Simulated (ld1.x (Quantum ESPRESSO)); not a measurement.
# An ultrasoft potential for Pr, from input to tests

Task: generate the file, and judge it by its errors in other configurations, its logarithmic derivatives, its ghosts and its cutoff.

Program: ld1.x (Quantum ESPRESSO) 7.5. Reference atom: PBE, scalar-relativistic, spherical and spin-unpolarised. All values are calculated.

### 1 The atom and the settings

Typed settings, in words:

| Property | Result |
| --- | --- |
| element | praseodymium (Pr, Z = 59) |
| type | ultrasoft |
| frozen core | [Kr] |
| valence charge | 23 |
| reference configuration | 4d10 4f3 5s2 5p6 5d0 6s1 6p0 (charge +1) |
| partial waves | 5s (bound): rcut 1.90, rcutus 2.50 bohr; 6s (bound): rcut 1.90, rcutus 2.50 bohr; 5p (bound): rcut 2.85, rcutus 3.15 bohr; 6p (bound, empty): rcut 2.85, rcutus 3.15 bohr; 4d (bound): rcut 1.20, rcutus 1.25 bohr; 5d (bound, empty): rcut 1.20, rcutus 1.25 bohr; 4f (bound): rcut 1.35, rcutus 1.45 bohr; 4f channel at 0.4 Ry: rcut 1.35, rcutus 1.45 bohr |
| local potential | all-electron potential smoothed inside 1.05 bohr (lloc = -1) |
| core correction | not asked for |
| augmentation charge | PSQ, inside the norm-conserving radii |

The nodes and maxima of the atom's own shells, from an earlier all-electron run, set the scale for the radii.

All-electron outer shells of the reference configuration (PBE, scalar-relativistic, ld1.x):

```json
{"shell": "4s", "level (eV)": "-294.25", "outermost node (bohr)": "0.32", "outermost maximum (bohr)": "0.58"}
{"shell": "4p", "level (eV)": "-221.00", "outermost node (bohr)": "0.32", "outermost maximum (bohr)": "0.60"}
{"shell": "4d", "level (eV)": "-116.28", "outermost node (bohr)": "0.30", "outermost maximum (bohr)": "0.64"}
{"shell": "5s", "level (eV)": "-44.88", "outermost node (bohr)": "0.74", "outermost maximum (bohr)": "1.35"}
{"shell": "5p", "level (eV)": "-27.32", "outermost node (bohr)": "0.79", "outermost maximum (bohr)": "1.53"}
{"shell": "6s", "level (eV)": "-8.08", "outermost node (bohr)": "1.80", "outermost maximum (bohr)": "3.61"}
{"shell": "5d", "level (eV)": "-7.34", "outermost node (bohr)": "0.90", "outermost maximum (bohr)": "2.19"}
{"shell": "4f", "level (eV)": "-7.03", "outermost node (bohr)": "–", "outermost maximum (bohr)": "0.69"}
{"shell": "6p", "level (eV)": "-5.20", "outermost node (bohr)": "2.14", "outermost maximum (bohr)": "4.53"}
```

### 2 Generating the potential

Contents of Pr.in:

```
 &input
   title='Pr', zed=59., rel=1, dft='PBE', iswitch=3,
   config='[Xe] 4f3 5d0 6s1 6p0',
   nld=4, rlderiv=3.40, eminld=-11.0, emaxld=5.0, deld=0.04
 /
 &inputp
   pseudotype=3, tm=.true., lloc=-1, rcloc=1.05,
   nlcc=.false.,
   which_augfun='PSQ', rmatch_augfun_nc=.true.,
   file_pseudopw='Pr.UPF', file_wfcaegen='ae.wfc', file_wfcncgen='nc.wfc', file_beta='beta', file_chi='chi', file_wfcusgen='us.wfc'
 /
8
5S  1  0   2.00   0.00  1.90  2.50  0.0
6S  2  0   1.00   0.00  1.90  2.50  0.0
5P  2  1   6.00   0.00  2.85  3.15  0.0
6P  3  1   0.00   0.00  2.85  3.15  0.0
4D  3  2  10.00   0.00  1.20  1.25  0.0
5D  4  2   0.00   0.00  1.20  1.25  0.0
4F  4  3   3.00   0.00  1.35  1.45  0.0
4F  4  3   0.00   0.40  1.35  1.45  0.0
 &test
   configts(1)='4d10 4f3 5s2 5p6 5d0 6s1 6p0'
 /
```

Started as:

```sh
$ ld1.x < Pr.in > Pr.out
```

Output in Pr.out (without the banner and most projector matrices):

```text
     Program LD1 v.7.5
     --------------------------- All-electron run ----------------------------

     Pr
     scalar relativistic calculation

     atomic number is 59.00
     dft =PBE   lsd =0 sic =0 latt =0  beta=0.20 tr2=1.0E-14
     Exchange-correlation= PBE
                           (   1   4   3   4   0   0   0)
     mesh =1255 r(mesh) =  99.23220 a.u. xmin = -7.00 dx = 0.01250
     1 Ry =  13.60569312 eV, c = 137.03599908

     n l     nl                  e(Ry)          e(Ha)          e(eV)
     1 0     1S 1( 2.00)     -3073.9627     -1536.9813    -41823.3930
     2 0     2S 1( 2.00)      -494.8787      -247.4394     -6733.1678
     2 1     2P 1( 6.00)      -442.8266      -221.4133     -6024.9633
     3 0     3S 1( 2.00)      -107.0966       -53.5483     -1457.1238
     3 1     3P 1( 6.00)       -90.6129       -45.3065     -1232.8514
     4 0     4S 1( 2.00)       -21.6267       -10.8134      -294.2467
     4 1     4P 1( 6.00)       -16.2430        -8.1215      -220.9977
     3 2     3D 1(10.00)       -67.4819       -33.7410      -918.1386
     5 0     5S 1( 2.00)        -3.2989        -1.6495       -44.8839
     5 1     5P 1( 6.00)        -2.0079        -1.0039       -27.3184
     4 2     4D 1(10.00)        -8.5463        -4.2731      -116.2778
     4 3     4F 1( 3.00)        -0.5166        -0.2583        -7.0293
     5 2     5D 1( 0.00)        -0.5398        -0.2699        -7.3439
     6 0     6S 1( 1.00)        -0.5939        -0.2970        -8.0810
     6 1     6P 1( 0.00)        -0.3821        -0.1910        -5.1983

     final scf error:  1.0E-15 reached in  30 iterations

     Etot =  -18474.247966 Ry,   -9237.123983 Ha, -251354.948498 eV

     Ekin =   19622.193095 Ry,    9811.096548 Ha,  266973.537651 eV
     Encl =  -44797.223416 Ry,  -22398.611708 Ha, -609497.274556 eV
     Eh   =    7132.036834 Ry,    3566.018417 Ha,   97036.304499 eV
     Exc  =    -431.254479 Ry,    -215.627239 Ha,   -5867.516093 eV

     normalization and overlap integrals

     s(1S/1S) =  1.000000  <r> =   0.0241  <r2> =    0.0008  r(max) =   0.0153
     s(2S/2S) =  1.000000  <r> =   0.1031  <r2> =    0.0125  r(max) =   0.0872
     s(2P/2P) =  1.000000  <r> =   0.0905  <r2> =    0.0100  r(max) =   0.0705
     s(3S/3S) =  1.000000  <r> =   0.2723  <r2> =    0.0847  r(max) =   0.2491
     s(3P/3P) =  1.000000  <r> =   0.2704  <r2> =    0.0848  r(max) =   0.2429
     s(4S/4S) =  1.000000  <r> =   0.6225  <r2> =    0.4372  r(max) =   0.5755
     s(4P/4P) =  1.000000  <r> =   0.6595  <r2> =    0.4945  r(max) =   0.6050
     s(3D/3D) =  1.000000  <r> =   0.2475  <r2> =    0.0722  r(max) =   0.2014
     s(5S/5S) =  1.000000  <r> =   1.5074  <r2> =    2.5550  r(max) =   1.3464
     s(5P/5P) =  1.000000  <r> =   1.7621  <r2> =    3.5235  r(max) =   1.5257
     s(4D/4D) =  1.000000  <r> =   0.7274  <r2> =    0.6141  r(max) =   0.6360
     s(4F/4F) =  1.000000  <r> =   1.1747  <r2> =    1.9371  r(max) =   0.6942
     s(5D/5D) =  1.000000  <r> =   2.9022  <r2> =   10.0067  r(max) =   2.1923
     s(6S/6S) =  1.000000  <r> =   4.0806  <r2> =   18.6846  r(max) =   3.6145
     s(6P/6P) =  1.000000  <r> =   5.1533  <r2> =   29.7944  r(max) =   4.5266

     ------------------------ End of All-electron run ------------------------

     --------------------- Generating US pseudopotential ---------------------

      Generating local potential from pseudized AE potential:
      Matching radius rcloc =   1.0500

      Local pseudo, rcloc= 1.049 Estimated cut-off energy=    22.34 Ry
      Wfc-us  5S rcutus= 2.515  Estimated cut-off energy=     8.82 Ry
      Wfc-us  6S rcutus= 2.515  Estimated cut-off energy=    17.92 Ry
      Wfc-us  5P rcutus= 3.150  Estimated cut-off energy=     8.81 Ry
      Wfc-us  6P rcutus= 3.150  Estimated cut-off energy=    16.58 Ry
      Wfc-us  4D rcutus= 1.249  Estimated cut-off energy=    78.75 Ry
      Wfc-us  5D rcutus= 1.249  Estimated cut-off energy=   139.17 Ry
      Wfc-us  4F rcutus= 1.451  Estimated cut-off energy=    74.61 Ry
      Wfc-us  4F rcutus= 1.451  Estimated cut-off energy=    85.97 Ry

     Q pseudized with Bessel functions
     Expected ecutrho=    2698.8932 due to l1=  3   l2=  3

     ------------------- End of pseudopotential generation -------------------

     [... the all-electron block is printed once more ...]


     Computing logarithmic derivative in   3.41689
     Computing logarithmic derivative in   3.41689
     Computing the partial wave expansion
     R is outside the sphere for l=    0 j= 0.00
     R is outside the sphere for l=    0 j= 0.00
     R is outside the sphere for l=    1 j= 0.00
     R is outside the sphere for l=    1 j= 0.00
     R is outside the sphere for l=    2 j= 0.00
     R is outside the sphere for l=    2 j= 0.00
     R is outside the sphere for l=    3 j= 0.00
     R is outside the sphere for l=    3 j= 0.00

     ---------------------- Testing the pseudopotential ----------------------

     Pr
     scalar relativistic calculation

     atomic number is 59.00   valence charge is 23.00
     dft =PBE   lsd =0 sic =0 latt =0  beta=0.20 tr2=1.0E-14
     mesh =1255 r(mesh) =  99.23220 xmin = -7.00 dx = 0.01250

     n l     nl             e AE (Ry)        e PS (Ry)    De AE-PS (Ry)
     3 2     4D   1(10.00)       -8.54626       -8.54623       -0.00003
     4 3     4F   1( 3.00)       -0.51664       -0.51662       -0.00003
     1 0     5S   1( 2.00)       -3.29890       -3.29889       -0.00001
     2 1     5P   1( 6.00)       -2.00786       -2.00786       -0.00001
     4 2     5D   1( 0.00)       -0.53977       -0.53973       -0.00004
     2 0     6S   1( 1.00)       -0.59394       -0.59394       -0.00000
     3 1     6P   1( 0.00)       -0.38207       -0.38207        0.00000

     eps = 3.3E-16  iter =  6

     Etot =  -18474.247966 Ry,   -9237.123983 Ha, -251354.948498 eV
     Etotps =  -477.007285 Ry,    -238.503643 Ha,   -6490.014740 eV

     Ekin =     112.071961 Ry,      56.035981 Ha,    1524.816711 eV
     Encl =   -1128.643582 Ry,    -564.321791 Ha,  -15355.978217 eV
     Ehrt =     382.139000 Ry,     191.069500 Ha,    5199.265969 eV
     Ecxc =     -37.049163 Ry,     -18.524582 Ha,    -504.079545 eV
     Epseu=     194.474498 Ry,      97.237249 Ha,    2645.960343 eV

     ---------------------- End of pseudopotential test ----------------------
```

It took 1.6 s on 1 thread of Neoverse-V2, shared host. This counts the later configuration tests of the new file too.

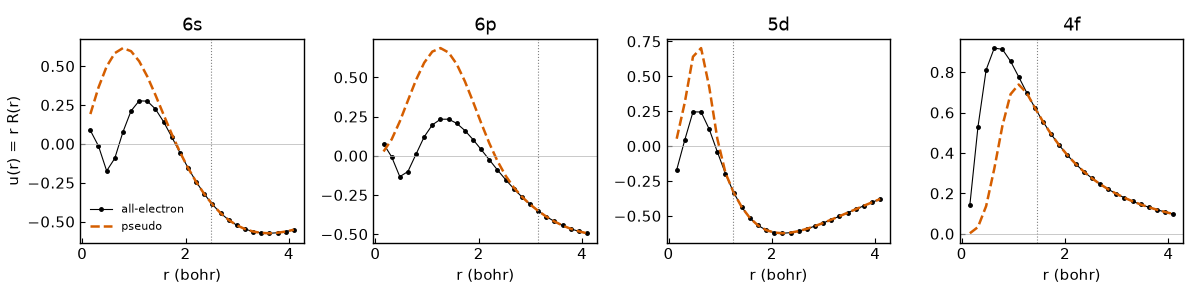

All-electron and pseudo partial waves (6s, 6p, 5d, 4f), with the matching radii dotted. The curves join 26 sampled radii, too few to resolve the innermost nodes.

### 3 Transferability test

Contents of Pr.test.in:

```
 &input
   title='Pr', zed=59., rel=1, dft='PBE', iswitch=2,
   config='[Xe] 4f3 5d0 6s1 6p0'
 /
 &test
   file_pseudo='Pr.UPF', nconf=8,
   configts(1)='4d10 4f3 5s2 5p6 5d0 6s1 6p0',
   configts(2)='4d10 4f3 5s2 5p6 5d0 6s2 6p0',
   configts(3)='4d10 4f3 5s2 5p6 5d0 6s0 6p0',
   configts(4)='4d10 4f2 5s2 5p6 5d0 6s0 6p0',
   configts(5)='4d10 4f3 5s2 5p6 5d1 6s1 6p0',
   configts(6)='4d10 4f3 5s2 5p6 5d0 6s0 6p2',
   configts(7)='4d10 4f3 5s2 5p6 5d0 6s1.5 6p0',
   configts(8)='4d10 4f3 5s2 5p6 5d0.5 6s1.5 6p0'
 /
```

Started as:

```sh
$ ld1.x < Pr.test.in > Pr.test.out
```

Pr.test.out, the pseudopotential blocks:

```text
     ---------------------- Testing the pseudopotential ----------------------

     Pr
     scalar relativistic calculation

     atomic number is 59.00   valence charge is 23.00
     dft =PBE   lsd =0 sic =0 latt =0  beta=0.20 tr2=1.0E-14
     mesh =1255 r(mesh) =  99.23220 xmin = -7.00 dx = 0.01250

     n l     nl             e AE (Ry)        e PS (Ry)    De AE-PS (Ry)
     3 2     4D   1(10.00)       -8.54626       -8.54623       -0.00003
     4 3     4F   1( 3.00)       -0.51664       -0.51662       -0.00003
     1 0     5S   1( 2.00)       -3.29890       -3.29889       -0.00001
     2 1     5P   1( 6.00)       -2.00786       -2.00786       -0.00001
     4 2     5D   1( 0.00)       -0.53977       -0.53973       -0.00004
     2 0     6S   1( 1.00)       -0.59394       -0.59394       -0.00000
     3 1     6P   1( 0.00)       -0.38207       -0.38207        0.00000

     eps = 3.3E-16  iter =  6

     Etot =  -18474.247966 Ry,   -9237.123983 Ha, -251354.948500 eV
     Etotps =  -477.007285 Ry,    -238.503643 Ha,   -6490.014740 eV

     Ekin =     112.071961 Ry,      56.035981 Ha,    1524.816711 eV
     Encl =   -1128.643582 Ry,    -564.321791 Ha,  -15355.978217 eV
     Ehrt =     382.139000 Ry,     191.069500 Ha,    5199.265968 eV
     Ecxc =     -37.049163 Ry,     -18.524582 Ha,    -504.079545 eV
     Epseu=     194.474498 Ry,      97.237249 Ha,    2645.960343 eV

     ---------------------- End of pseudopotential test ----------------------

     ---------------------- Testing the pseudopotential ----------------------

     Pr
     scalar relativistic calculation

     atomic number is 59.00   valence charge is 23.00
     dft =PBE   lsd =0 sic =0 latt =0  beta=0.20 tr2=1.0E-14
     mesh =1255 r(mesh) =  99.23220 xmin = -7.00 dx = 0.01250

     n l     nl             e AE (Ry)        e PS (Ry)    De AE-PS (Ry)
     3 2     4D   1(10.00)       -8.12191       -8.12406        0.00215
     4 3     4F   1( 3.00)       -0.09188       -0.09283        0.00094
     1 0     5S   1( 2.00)       -2.86836       -2.86721       -0.00115
     2 1     5P   1( 6.00)       -1.57816       -1.57784       -0.00033
     4 2     5D   1( 0.00)       -0.14869       -0.14783       -0.00086
     2 0     6S   1( 2.00)       -0.25442       -0.25432       -0.00011
     3 1     6P   1( 0.00)       -0.09148       -0.09026       -0.00122

     eps = 4.7E-15  iter = 16

     Etot =  -18474.668431 Ry,   -9237.334216 Ha, -251360.669226 eV
     Etotps =  -477.427832 Ry,    -238.713916 Ha,   -6495.736572 eV
     dEtot_ae =      -0.420466 Ry
     dEtot_ps =      -0.420547 Ry,   Delta E=       0.000081 Ry

     Ekin =     112.425516 Ry,      56.212758 Ha,    1529.627066 eV
     Encl =   -1138.225231 Ry,    -569.112615 Ha,  -15486.343194 eV
     Ehrt =     391.660576 Ry,     195.830288 Ha,    5328.813607 eV
     Ecxc =     -37.302603 Ry,     -18.651301 Ha,    -507.527763 eV
     Epseu=     194.013909 Ry,      97.006955 Ha,    2639.693712 eV

     ---------------------- End of pseudopotential test ----------------------

     ---------------------- Testing the pseudopotential ----------------------

     Pr
     scalar relativistic calculation

     atomic number is 59.00   valence charge is 23.00
     dft =PBE   lsd =0 sic =0 latt =0  beta=0.20 tr2=1.0E-14
     mesh =1255 r(mesh) =  99.23220 xmin = -7.00 dx = 0.01250

     n l     nl             e AE (Ry)        e PS (Ry)    De AE-PS (Ry)
     3 2     4D   1(10.00)       -9.04869       -9.05186        0.00318
     4 3     4F   1( 3.00)       -1.01718       -1.02033        0.00315
     1 0     5S   1( 2.00)       -3.80489       -3.80865        0.00375
     2 1     5P   1( 6.00)       -2.50940       -2.51192        0.00253
     4 2     5D   1( 0.00)       -0.99255       -0.99502        0.00247
     2 0     6S   1( 0.00)       -0.96939       -0.97021        0.00081
     3 1     6P   1( 0.00)       -0.69991       -0.69789       -0.00202

     eps = 2.8E-15  iter = 14

     Etot =  -18473.466989 Ry,   -9236.733495 Ha, -251344.322773 eV
     Etotps =  -476.225739 Ry,    -238.112869 Ha,   -6479.381259 eV
     dEtot_ae =       0.780977 Ry
     dEtot_ps =       0.781546 Ry,   Delta E=      -0.000570 Ry

     Ekin =     111.182055 Ry,      55.591027 Ha,    1512.708915 eV
     Encl =   -1117.121782 Ry,    -558.560891 Ha,  -15199.216144 eV
     Ehrt =     371.263196 Ry,     185.631598 Ha,    5051.293107 eV
     Ecxc =     -36.772735 Ry,     -18.386367 Ha,    -500.318544 eV
     Epseu=     195.223528 Ry,      97.611764 Ha,    2656.151406 eV

     ---------------------- End of pseudopotential test ----------------------
```

5 tests gave no usable energy difference (4d10 4f2 5s2 5p6 5d0 6s0 6p0; 4d10 4f3 5s2 5p6 5d1 6s1 6p0; 4d10 4f3 5s2 5p6 5d0 6s0 6p2; 4d10 4f3 5s2 5p6 5d0 6s1.5 6p0; others); the test run stopped with "negative rho".

The tests as a table, with energies relative to 4d10 4f3 5s2 5p6 5d0 6s1 6p0.

```csv
valence configuration,charge,ΔE all-electron (eV),error AE − PS (meV)
4d10 4f3 5s2 5p6 5d0 6s2 6p0,0,-5.721,+1.1
4d10 4f3 5s2 5p6 5d0 6s0 6p0,+2,10.626,-7.8
```

### 4 Does it scatter like the atom?

Taken from the files of the generation run. The phase is arctan(r·u′/u) with u = r·R, unwrapped, with energies in Ry. A pole is an energy at which the radial function vanishes at the test radius. The pseudo phase is shifted by a multiple of π to meet the all-electron one at the reference energy. Levels narrower than the energy grid can be missing from the poles. Left out: s, p, d, where the overlap operator is not positive , so their phases aren't trusted. The last column is the largest difference on the grid between −1 and +1 Ry.

```tsv
channel	radius (bohr)	reference (Ry)	poles AE	poles PS	window around the reference with phases within 0.05 rad (Ry)	largest difference near zero (rad)
f	3.42	-0.52	-0.48, 2.17	-0.48, 2.17	the whole range	0.000
```

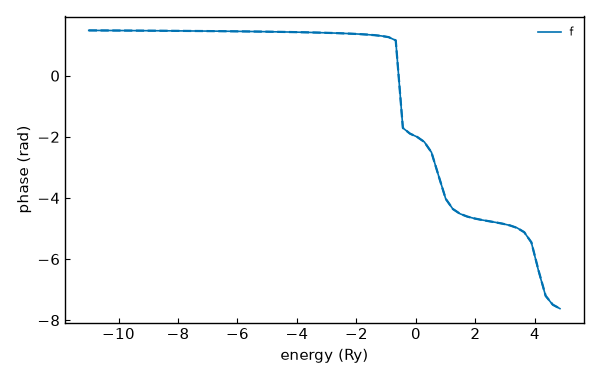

Phases by channel: all-electron solid, pseudo dashed.

### 5 Plane-wave convergence, by spherical Bessel functions

This step uses the generator's waves and projectors in a separate script. Basis: spherical Bessel functions vanishing at 20 bohr, q² up to the cutoff; potential fixed at the reference.

No cutoffs are read. The overlap operator is not positive in s, p, d (lowest eigenvalue -1.189), so the test is not defined there. The ghost test is not conclusive.

### 6 Results

```
                                                quantity                                                          value
                                                 cutoffs                                                 not determined
                                            bound ghosts                                                 not determined
                            largest test error (AE − PS)  -7.8 meV, for 4d10 4f3 5s2 5p6 5d0 6s0 6p0 (5 tests unsolved)
largest phase difference near zero energy, channels read                                                      0.000 rad
         lowest eigenvalue of the overlap (Bessel basis)                                                     -1.189 (d)
               density cutoff estimated by the generator                                                        2699 Ry
```

**Reading.** The overlap operator is not positive definite in s, p, d, so a plane-wave run would break down once the basis is large enough. The worst unpolarised test, 4d10 4f3 5s2 5p6 5d0 6s0 6p0, is off by 7.8 meV on 10.6 eV; by total energies transferability rates as good where solved. The test run broke off, so later configurations gave nothing; the verdict rests on few tests. No cutoffs are read. Ghosts could not be judged. Near zero energy the phases of the channels with partial waves that could be evaluated agree within 0.001 rad. These are tests on the free atom; a crystal test is still owed.
